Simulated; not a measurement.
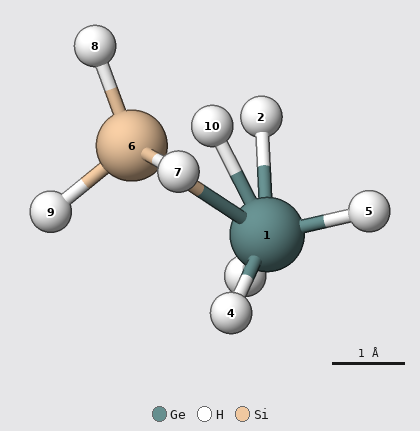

Figure 1. The starting structure (ball-and-stick view, seen at a tilt; atoms are numbered from 1 in the order of the input). Sticks mark near contacts. Bond lengths as drawn: Ge–H 1.53 to 1.84 Å, Ge–Si 2.80 Å and H–Si 1.49 to 1.50 Å.

**Molecular dynamics of GeSiH8 (part 1 of 4)**

System: GeSiH8.
Method: RKS CAM-B3LYP/def2-SVP.

It belongs to a series of runs on one base structure; here: dynamics from the highest image of the converged band. Figures and captions count atoms from 1; the log counts them from 0 in places.

### Input
```yaml
crystal:
  periodic: [false, false, false]
  atoms:
    - { symbol: Ge, position_ang: [-0.143995, -0.061376, -0.148918] }
    - { symbol: H, position_ang: [0.374771, -0.653994, 1.517688] }
    - { symbol: H, position_ang: [1.004512, 0.956145, -0.035554] }
    - { symbol: H, position_ang: [-1.160729, 0.607444, -1.154125] }
    - { symbol: H, position_ang: [0.106727, -1.477847, -0.674662] }
    - { symbol: Si, position_ang: [-2.56351, 0.162638, 1.237634] }
    - { symbol: H, position_ang: [-3.372786, -0.561268, 0.214265] }
    - { symbol: H, position_ang: [-3.010178, -0.251315, 2.60455] }
    - { symbol: H, position_ang: [-2.781446, 1.62783, 1.070951] }
    - { symbol: H, position_ang: [-0.716568, -0.348259, 1.440968] }
basis:
  gaussian: { orbitals: def2-SVP }
hamiltonian:
  xc: cam_b3lyp
md:
  timestep: 0.5
  n_steps: 200
  ensemble: nve
  temperature: 100.0
  initial_velocities: maxwell_boltzmann
  seed: 9697
```

Machine: 4 threads of AMD EPYC (Zen 3), 32 GiB of memory available, shared host.

Launched with:
```bash
dft run input.yaml --threads 4 --pin off --max-ram 5120MiB --backend cpu --events-out ev --progress --plain --runs-dir out
```

### Log
```
Engine: dft, x86_64-unknown-linux-gnu
Functional definition: CAM-B3LYP
  parameter alpha = 0.19
  parameter beta = 0.46
  parameter omega = 0.33/bohr
  parameter ac = 0.81
  exchange = (1 - alpha - beta)*b88_x + beta*b88_x_sr(omega) + alpha*exact_x + beta*exact_x_lr(omega)
  correlation = (1 - ac)*vwn5_c + ac*lyp_c
964 factors; integrals over basis functions are off by at most 3.1e-4 eV
337 factors; integrals over basis functions are off by at most 9.3e-7 eV
mean field evaluation 1: about -64514.4853 eV, gradient 1.8e1 eV
mean field evaluation 2: about -64514.7125 eV, gradient 1.6e1 eV
mean field evaluation 4: about -64514.9538 eV, gradient 2.2e-1 eV
mean field evaluation 8: about -64514.9544 eV, gradient 3.0e-3 eV
mean field -64514.95435741 eV, -2370.8808428283 hartree, gradient 3.2e-5 eV, S^2 0.000000; 0 other end points of the search recorded, 0 dependent functions left out
the calculation of the forces begins
reference -64514.95449319 eV, -2370.8808478178 hartree; 27, 27 occupied and 63, 63 virtual orbitals, 964 factors
md step     0: t =     0.00 fs  T =   100.0 K  F+E_penalty+E_count = -64514.95435741 eV  E_kin = 0.103408 eV  conserved = -64514.85094941 eV  (24 SCF iters)
these checks for a lower state are left out or cut short: starts, cluster_reference, orbital_swaps, neighbouring_geometries, increment
964 factors; integrals over basis functions are off by at most 3.1e-4 eV
337 factors; integrals over basis functions are off by at most 9.2e-7 eV
mean field evaluation 16: about -64514.9534 eV, gradient 1.2e-3 eV
mean field -64514.95371620 eV, -2370.8808192643 hartree, gradient 1.4e-5 eV, S^2 0.000000; 0 other end points of the search recorded, 0 dependent functions left out
the calculation of the forces begins
reference -64514.95385199 eV, -2370.8808242542 hartree; 27, 27 occupied and 63, 63 virtual orbitals, 964 factors
md step     1: t =     0.50 fs  T =    99.4 K  F+E_penalty+E_count = -64514.95371620 eV  E_kin = 0.102783 eV  conserved = -64514.85093364 eV  (25 SCF iters)
[... from here on the SCF iterations and repeated set-up lines of each step are left out, up to the last step ...]
md step     2: t =     1.00 fs  T =    97.8 K  F+E_penalty+E_count = -64514.95206167 eV  E_kin = 0.101161 eV  conserved = -64514.85090034 eV  (25 SCF iters)
md step     3: t =     1.50 fs  T =    95.8 K  F+E_penalty+E_count = -64514.94992317 eV  E_kin = 0.099073 eV  conserved = -64514.85084977 eV  (25 SCF iters)
md step     4: t =     2.00 fs  T =    94.1 K  F+E_penalty+E_count = -64514.94810743 eV  E_kin = 0.097325 eV  conserved = -64514.85078250 eV  (25 SCF iters)
md step     5: t =     2.50 fs  T =    93.8 K  F+E_penalty+E_count = -64514.94768882 eV  E_kin = 0.096990 eV  conserved = -64514.85069859 eV  (25 SCF iters)
md step     6: t =     3.00 fs  T =    96.1 K  F+E_penalty+E_count = -64514.95001134 eV  E_kin = 0.099415 eV  conserved = -64514.85059674 eV  (25 SCF iters)
md step     7: t =     3.50 fs  T =   102.7 K  F+E_penalty+E_count = -64514.95671655 eV  E_kin = 0.106244 eV  conserved = -64514.85047241 eV  (25 SCF iters)
md step     8: t =     4.00 fs  T =   115.6 K  F+E_penalty+E_count = -64514.96981405 eV  E_kin = 0.119495 eV  conserved = -64514.85031952 eV  (25 SCF iters)
md step     9: t =     4.50 fs  T =   137.0 K  F+E_penalty+E_count = -64514.99178958 eV  E_kin = 0.141658 eV  conserved = -64514.85013187 eV  (25 SCF iters)
md step    10: t =     5.00 fs  T =   170.0 K  F+E_penalty+E_count = -64515.02572399 eV  E_kin = 0.175815 eV  conserved = -64514.84990890 eV  (25 SCF iters)
md step    11: t =     5.50 fs  T =   218.2 K  F+E_penalty+E_count = -64515.07533311 eV  E_kin = 0.225663 eV  conserved = -64514.84966969 eV  (25 SCF iters)
md step    12: t =     6.00 fs  T =   285.5 K  F+E_penalty+E_count = -64515.14472474 eV  E_kin = 0.295243 eV  conserved = -64514.84948165 eV  (25 SCF iters)
md step    13: t =     6.50 fs  T =   375.2 K  F+E_penalty+E_count = -64515.23747425 eV  E_kin = 0.387972 eV  conserved = -64514.84950256 eV  (25 SCF iters)
md step    14: t =     7.00 fs  T =   487.8 K  F+E_penalty+E_count = -64515.35441053 eV  E_kin = 0.504381 eV  conserved = -64514.85002923 eV  (25 SCF iters)
md step    15: t =     7.50 fs  T =   617.0 K  F+E_penalty+E_count = -64515.48953699 eV  E_kin = 0.638065 eV  conserved = -64514.85147222 eV  (24 SCF iters)
md step    16: t =     8.00 fs  T =   745.4 K  F+E_penalty+E_count = -64515.62481462 eV  E_kin = 0.770781 eV  conserved = -64514.85403325 eV  (24 SCF iters)
md step    17: t =     8.50 fs  T =   843.7 K  F+E_penalty+E_count = -64515.72918591 eV  E_kin = 0.872439 eV  conserved = -64514.85674713 eV  (24 SCF iters)
md step    18: t =     9.00 fs  T =   888.9 K  F+E_penalty+E_count = -64515.77563243 eV  E_kin = 0.919202 eV  conserved = -64514.85643087 eV  (24 SCF iters)
md step    19: t =     9.50 fs  T =   905.1 K  F+E_penalty+E_count = -64515.78638155 eV  E_kin = 0.935972 eV  conserved = -64514.85040953 eV  (23 SCF iters)
md step    20: t =    10.00 fs  T =   980.3 K  F+E_penalty+E_count = -64515.85853433 eV  E_kin = 1.013673 eV  conserved = -64514.84486141 eV  (23 SCF iters)
md step    21: t =    10.50 fs  T =  1180.4 K  F+E_penalty+E_count = -64516.06974238 eV  E_kin = 1.220646 eV  conserved = -64514.84909678 eV  (23 SCF iters)
md step    22: t =    11.00 fs  T =  1453.1 K  F+E_penalty+E_count = -64516.35974347 eV  E_kin = 1.502647 eV  conserved = -64514.85709618 eV  (23 SCF iters)
md step    23: t =    11.50 fs  T =  1689.9 K  F+E_penalty+E_count = -64516.60719027 eV  E_kin = 1.747492 eV  conserved = -64514.85969838 eV  (23 SCF iters)
md step    24: t =    12.00 fs  T =  1839.2 K  F+E_penalty+E_count = -64516.75946633 eV  E_kin = 1.901860 eV  conserved = -64514.85760623 eV  (23 SCF iters)
md step    25: t =    12.50 fs  T =  1917.0 K  F+E_penalty+E_count = -64516.83679546 eV  E_kin = 1.982367 eV  conserved = -64514.85442851 eV  (25 SCF iters)
md step    26: t =    13.00 fs  T =  1963.9 K  F+E_penalty+E_count = -64516.88273309 eV  E_kin = 2.030824 eV  conserved = -64514.85190907 eV  (25 SCF iters)
md step    27: t =    13.50 fs  T =  2015.9 K  F+E_penalty+E_count = -64516.93490537 eV  E_kin = 2.084564 eV  conserved = -64514.85034149 eV  (25 SCF iters)
md step    28: t =    14.00 fs  T =  2096.6 K  F+E_penalty+E_count = -64517.01765278 eV  E_kin = 2.168040 eV  conserved = -64514.84961245 eV  (25 SCF iters)
md step    29: t =    14.50 fs  T =  2217.0 K  F+E_penalty+E_count = -64517.14227951 eV  E_kin = 2.292584 eV  conserved = -64514.84969599 eV  (24 SCF iters)
md step    30: t =    15.00 fs  T =  2375.2 K  F+E_penalty+E_count = -64517.30696279 eV  E_kin = 2.456175 eV  conserved = -64514.85078825 eV  (24 SCF iters)
md step    31: t =    15.50 fs  T =  2553.7 K  F+E_penalty+E_count = -64517.49398879 eV  E_kin = 2.640756 eV  conserved = -64514.85323296 eV  (24 SCF iters)
md step    32: t =    16.00 fs  T =  2716.1 K  F+E_penalty+E_count = -64517.66577269 eV  E_kin = 2.808699 eV  conserved = -64514.85707321 eV  (23 SCF iters)
md step    33: t =    16.50 fs  T =  2810.8 K  F+E_penalty+E_count = -64517.76738482 eV  E_kin = 2.906580 eV  conserved = -64514.86080521 eV  (23 SCF iters)
md step    34: t =    17.00 fs  T =  2798.8 K  F+E_penalty+E_count = -64517.75410997 eV  E_kin = 2.894165 eV  conserved = -64514.85994494 eV  (23 SCF iters)
md step    35: t =    17.50 fs  T =  2713.8 K  F+E_penalty+E_count = -64517.65724824 eV  E_kin = 2.806246 eV  conserved = -64514.85100252 eV  (23 SCF iters)
md step    36: t =    18.00 fs  T =  2681.2 K  F+E_penalty+E_count = -64517.61627203 eV  E_kin = 2.772599 eV  conserved = -64514.84367334 eV  (23 SCF iters)
md step    37: t =    18.50 fs  T =  2788.0 K  F+E_penalty+E_count = -64517.73305275 eV  E_kin = 2.883006 eV  conserved = -64514.85004645 eV  (23 SCF iters)
md step    38: t =    19.00 fs  T =  2958.9 K  F+E_penalty+E_count = -64517.91906853 eV  E_kin = 3.059772 eV  conserved = -64514.85929604 eV  (23 SCF iters)
md step    39: t =    19.50 fs  T =  3066.3 K  F+E_penalty+E_count = -64518.03145772 eV  E_kin = 3.170777 eV  conserved = -64514.86068053 eV  (23 SCF iters)
md step    40: t =    20.00 fs  T =  3069.2 K  F+E_penalty+E_count = -64518.03090670 eV  E_kin = 3.173809 eV  conserved = -64514.85709817 eV  (23 SCF iters)
md step    41: t =    20.50 fs  T =  3003.7 K  F+E_penalty+E_count = -64517.95920891 eV  E_kin = 3.106067 eV  conserved = -64514.85314210 eV  (23 SCF iters)
md step    42: t =    21.00 fs  T =  2922.7 K  F+E_penalty+E_count = -64517.87282110 eV  E_kin = 3.022357 eV  conserved = -64514.85046426 eV  (23 SCF iters)
md step    43: t =    21.50 fs  T =  2866.2 K  F+E_penalty+E_count = -64517.81295237 eV  E_kin = 2.963851 eV  conserved = -64514.84910178 eV  (23 SCF iters)
md step    44: t =    22.00 fs  T =  2855.4 K  F+E_penalty+E_count = -64517.80148556 eV  E_kin = 2.952700 eV  conserved = -64514.84878578 eV  (23 SCF iters)
md step    45: t =    22.50 fs  T =  2895.5 K  F+E_penalty+E_count = -64517.84359927 eV  E_kin = 2.994172 eV  conserved = -64514.84942736 eV  (23 SCF iters)
md step    46: t =    23.00 fs  T =  2976.2 K  F+E_penalty+E_count = -64517.92883906 eV  E_kin = 3.077646 eV  conserved = -64514.85119326 eV  (23 SCF iters)
md step    47: t =    23.50 fs  T =  3070.2 K  F+E_penalty+E_count = -64518.02919733 eV  E_kin = 3.174875 eV  conserved = -64514.85432188 eV  (23 SCF iters)
md step    48: t =    24.00 fs  T =  3132.5 K  F+E_penalty+E_count = -64518.09759224 eV  E_kin = 3.239211 eV  conserved = -64514.85838099 eV  (22 SCF iters)
md step    49: t =    24.50 fs  T =  3111.9 K  F+E_penalty+E_count = -64518.07869031 eV  E_kin = 3.217973 eV  conserved = -64514.86071764 eV  (22 SCF iters)
md step    50: t =    25.00 fs  T =  2994.4 K  F+E_penalty+E_count = -64517.95274305 eV  E_kin = 3.096441 eV  conserved = -64514.85630197 eV  (22 SCF iters)
md step    51: t =    25.50 fs  T =  2858.3 K  F+E_penalty+E_count = -64517.80184067 eV  E_kin = 2.955738 eV  conserved = -64514.84610222 eV  (23 SCF iters)
md step    52: t =    26.00 fs  T =  2834.4 K  F+E_penalty+E_count = -64517.77544236 eV  E_kin = 2.930995 eV  conserved = -64514.84444700 eV  (23 SCF iters)
md step    53: t =    26.50 fs  T =  2942.0 K  F+E_penalty+E_count = -64517.89638738 eV  E_kin = 3.042258 eV  conserved = -64514.85412900 eV  (23 SCF iters)
md step    54: t =    27.00 fs  T =  3061.5 K  F+E_penalty+E_count = -64518.02616732 eV  E_kin = 3.165825 eV  conserved = -64514.86034254 eV  (23 SCF iters)
md step    55: t =    27.50 fs  T =  3094.5 K  F+E_penalty+E_count = -64518.05893155 eV  E_kin = 3.199932 eV  conserved = -64514.85899918 eV  (22 SCF iters)
md step    56: t =    28.00 fs  T =  3039.3 K  F+E_penalty+E_count = -64517.99784732 eV  E_kin = 3.142900 eV  conserved = -64514.85494702 eV  (21 SCF iters)
md step    57: t =    28.50 fs  T =  2944.4 K  F+E_penalty+E_count = -64517.89620309 eV  E_kin = 3.044694 eV  conserved = -64514.85150942 eV  (22 SCF iters)
md step    58: t =    29.00 fs  T =  2858.1 K  F+E_penalty+E_count = -64517.80492950 eV  E_kin = 2.955482 eV  conserved = -64514.84944788 eV  (23 SCF iters)
md step    59: t =    29.50 fs  T =  2812.0 K  F+E_penalty+E_count = -64517.75640835 eV  E_kin = 2.907830 eV  conserved = -64514.84857792 eV  (23 SCF iters)
md step    60: t =    30.00 fs  T =  2820.0 K  F+E_penalty+E_count = -64517.76475391 eV  E_kin = 2.916073 eV  conserved = -64514.84868093 eV  (23 SCF iters)
md step    61: t =    30.50 fs  T =  2880.3 K  F+E_penalty+E_count = -64517.82824455 eV  E_kin = 2.978464 eV  conserved = -64514.84978029 eV  (23 SCF iters)
md step    62: t =    31.00 fs  T =  2975.5 K  F+E_penalty+E_count = -64517.92905227 eV  E_kin = 3.076937 eV  conserved = -64514.85211552 eV  (23 SCF iters)
md step    63: t =    31.50 fs  T =  3070.3 K  F+E_penalty+E_count = -64518.03070647 eV  E_kin = 3.174915 eV  conserved = -64514.85579152 eV  (23 SCF iters)
md step    64: t =    32.00 fs  T =  3113.7 K  F+E_penalty+E_count = -64518.07947389 eV  E_kin = 3.219780 eV  conserved = -64514.85969403 eV  (23 SCF iters)
md step    65: t =    32.50 fs  T =  3061.8 K  F+E_penalty+E_count = -64518.02608756 eV  E_kin = 3.166160 eV  conserved = -64514.85992778 eV  (22 SCF iters)
md step    66: t =    33.00 fs  T =  2932.7 K  F+E_penalty+E_count = -64517.88491575 eV  E_kin = 3.032675 eV  conserved = -64514.85224069 eV  (22 SCF iters)
md step    67: t =    33.50 fs  T =  2840.0 K  F+E_penalty+E_count = -64517.78035906 eV  E_kin = 2.936736 eV  conserved = -64514.84362258 eV  (23 SCF iters)
md step    68: t =    34.00 fs  T =  2887.5 K  F+E_penalty+E_count = -64517.83382950 eV  E_kin = 2.985948 eV  conserved = -64514.84788164 eV  (23 SCF iters)
md step    69: t =    34.50 fs  T =  3025.6 K  F+E_penalty+E_count = -64517.98653814 eV  E_kin = 3.128762 eV  conserved = -64514.85777630 eV  (23 SCF iters)
md step    70: t =    35.00 fs  T =  3122.9 K  F+E_penalty+E_count = -64518.08991737 eV  E_kin = 3.229324 eV  conserved = -64514.86059363 eV  (23 SCF iters)
md step    71: t =    35.50 fs  T =  3120.4 K  F+E_penalty+E_count = -64518.08427323 eV  E_kin = 3.226712 eV  conserved = -64514.85756093 eV  (23 SCF iters)
md step    72: t =    36.00 fs  T =  3044.3 K  F+E_penalty+E_count = -64518.00158215 eV  E_kin = 3.148030 eV  conserved = -64514.85355186 eV  (23 SCF iters)
md step    73: t =    36.50 fs  T =  2946.9 K  F+E_penalty+E_count = -64517.89796197 eV  E_kin = 3.047290 eV  conserved = -64514.85067198 eV  (23 SCF iters)
md step    74: t =    37.00 fs  T =  2870.4 K  F+E_penalty+E_count = -64517.81732387 eV  E_kin = 2.968194 eV  conserved = -64514.84912994 eV  (23 SCF iters)
md step    75: t =    37.50 fs  T =  2838.9 K  F+E_penalty+E_count = -64517.78434073 eV  E_kin = 2.935677 eV  conserved = -64514.84866423 eV  (23 SCF iters)
md step    76: t =    38.00 fs  T =  2860.1 K  F+E_penalty+E_count = -64517.80666438 eV  E_kin = 2.957521 eV  conserved = -64514.84914361 eV  (24 SCF iters)
md step    77: t =    38.50 fs  T =  2926.0 K  F+E_penalty+E_count = -64517.87646849 eV  E_kin = 3.025770 eV  conserved = -64514.85069885 eV  (23 SCF iters)
md step    78: t =    39.00 fs  T =  3012.7 K  F+E_penalty+E_count = -64517.96892128 eV  E_kin = 3.115333 eV  conserved = -64514.85358856 eV  (23 SCF iters)
md step    79: t =    39.50 fs  T =  3077.5 K  F+E_penalty+E_count = -64518.03999964 eV  E_kin = 3.182397 eV  conserved = -64514.85760302 eV  (23 SCF iters)
md step    80: t =    40.00 fs  T =  3068.3 K  F+E_penalty+E_count = -64518.03353168 eV  E_kin = 3.172892 eV  conserved = -64514.86063961 eV  (23 SCF iters)
md step    81: t =    40.50 fs  T =  2958.8 K  F+E_penalty+E_count = -64517.91751180 eV  E_kin = 3.059687 eV  conserved = -64514.85782437 eV  (22 SCF iters)
md step    82: t =    41.00 fs  T =  2808.0 K  F+E_penalty+E_count = -64517.75161822 eV  E_kin = 2.903691 eV  conserved = -64514.84792762 eV  (23 SCF iters)
md step    83: t =    41.50 fs  T =  2747.2 K  F+E_penalty+E_count = -64517.68447140 eV  E_kin = 2.840815 eV  conserved = -64514.84365636 eV  (23 SCF iters)
md step    84: t =    42.00 fs  T =  2826.4 K  F+E_penalty+E_count = -64517.77503660 eV  E_kin = 2.922772 eV  conserved = -64514.85226420 eV  (23 SCF iters)
md step    85: t =    42.50 fs  T =  2941.8 K  F+E_penalty+E_count = -64517.90203735 eV  E_kin = 3.042084 eV  conserved = -64514.85995349 eV  (22 SCF iters)
md step    86: t =    43.00 fs  T =  2979.8 K  F+E_penalty+E_count = -64517.94103949 eV  E_kin = 3.081315 eV  conserved = -64514.85972465 eV  (22 SCF iters)
md step    87: t =    43.50 fs  T =  2922.2 K  F+E_penalty+E_count = -64517.87758684 eV  E_kin = 3.021763 eV  conserved = -64514.85582345 eV  (22 SCF iters)
md step    88: t =    44.00 fs  T =  2812.9 K  F+E_penalty+E_count = -64517.76089458 eV  E_kin = 2.908748 eV  conserved = -64514.85214637 eV  (22 SCF iters)
md step    89: t =    44.50 fs  T =  2702.8 K  F+E_penalty+E_count = -64517.64466897 eV  E_kin = 2.794860 eV  conserved = -64514.84980900 eV  (23 SCF iters)
md step    90: t =    45.00 fs  T =  2627.1 K  F+E_penalty+E_count = -64517.56536074 eV  E_kin = 2.716652 eV  conserved = -64514.84870905 eV  (23 SCF iters)
md step    91: t =    45.50 fs  T =  2603.5 K  F+E_penalty+E_count = -64517.54078203 eV  E_kin = 2.692179 eV  conserved = -64514.84860339 eV  (24 SCF iters)
md step    92: t =    46.00 fs  T =  2633.5 K  F+E_penalty+E_count = -64517.57267478 eV  E_kin = 2.723207 eV  conserved = -64514.84946811 eV  (24 SCF iters)
md step    93: t =    46.50 fs  T =  2703.3 K  F+E_penalty+E_count = -64517.64699605 eV  E_kin = 2.795476 eV  conserved = -64514.85152008 eV  (23 SCF iters)
md step    94: t =    47.00 fs  T =  2781.8 K  F+E_penalty+E_count = -64517.73150236 eV  E_kin = 2.876558 eV  conserved = -64514.85494395 eV  (23 SCF iters)
md step    95: t =    47.50 fs  T =  2820.4 K  F+E_penalty+E_count = -64517.77547966 eV  E_kin = 2.916504 eV  conserved = -64514.85897613 eV  (22 SCF iters)
md step    96: t =    48.00 fs  T =  2771.2 K  F+E_penalty+E_count = -64517.72595471 eV  E_kin = 2.865661 eV  conserved = -64514.86029362 eV  (22 SCF iters)
md step    97: t =    48.50 fs  T =  2636.3 K  F+E_penalty+E_count = -64517.58016581 eV  E_kin = 2.726112 eV  conserved = -64514.85405396 eV  (22 SCF iters)
md step    98: t =    49.00 fs  T =  2514.3 K  F+E_penalty+E_count = -64517.44437401 eV  E_kin = 2.600020 eV  conserved = -64514.84435390 eV  (22 SCF iters)
md step    99: t =    49.50 fs  T =  2525.4 K  F+E_penalty+E_count = -64517.45741549 eV  E_kin = 2.611428 eV  conserved = -64514.84598707 eV  (24 SCF iters)
md step   100: t =    50.00 fs  T =  2650.4 K  F+E_penalty+E_count = -64517.59683906 eV  E_kin = 2.740683 eV  conserved = -64514.85615558 eV  (23 SCF iters)
md step   101: t =    50.50 fs  T =  2759.1 K  F+E_penalty+E_count = -64517.71367822 eV  E_kin = 2.853128 eV  conserved = -64514.86054988 eV  (23 SCF iters)
md step   102: t =    51.00 fs  T =  2773.5 K  F+E_penalty+E_count = -64517.72623392 eV  E_kin = 2.868038 eV  conserved = -64514.85819641 eV  (23 SCF iters)
md step   103: t =    51.50 fs  T =  2708.1 K  F+E_penalty+E_count = -64517.65453461 eV  E_kin = 2.800405 eV  conserved = -64514.85413008 eV  (23 SCF iters)
md step   104: t =    52.00 fs  T =  2614.0 K  F+E_penalty+E_count = -64517.55408115 eV  E_kin = 2.703085 eV  conserved = -64514.85099646 eV  (23 SCF iters)
```

Timing: the CAM-B3LYP/def2-SVP dynamics run behind this (10 atoms in its input) took 3.4 min of wall time on 4 threads of AMD EPYC 7R43 (Zen 3). The machine was shared, and the program was a development build.
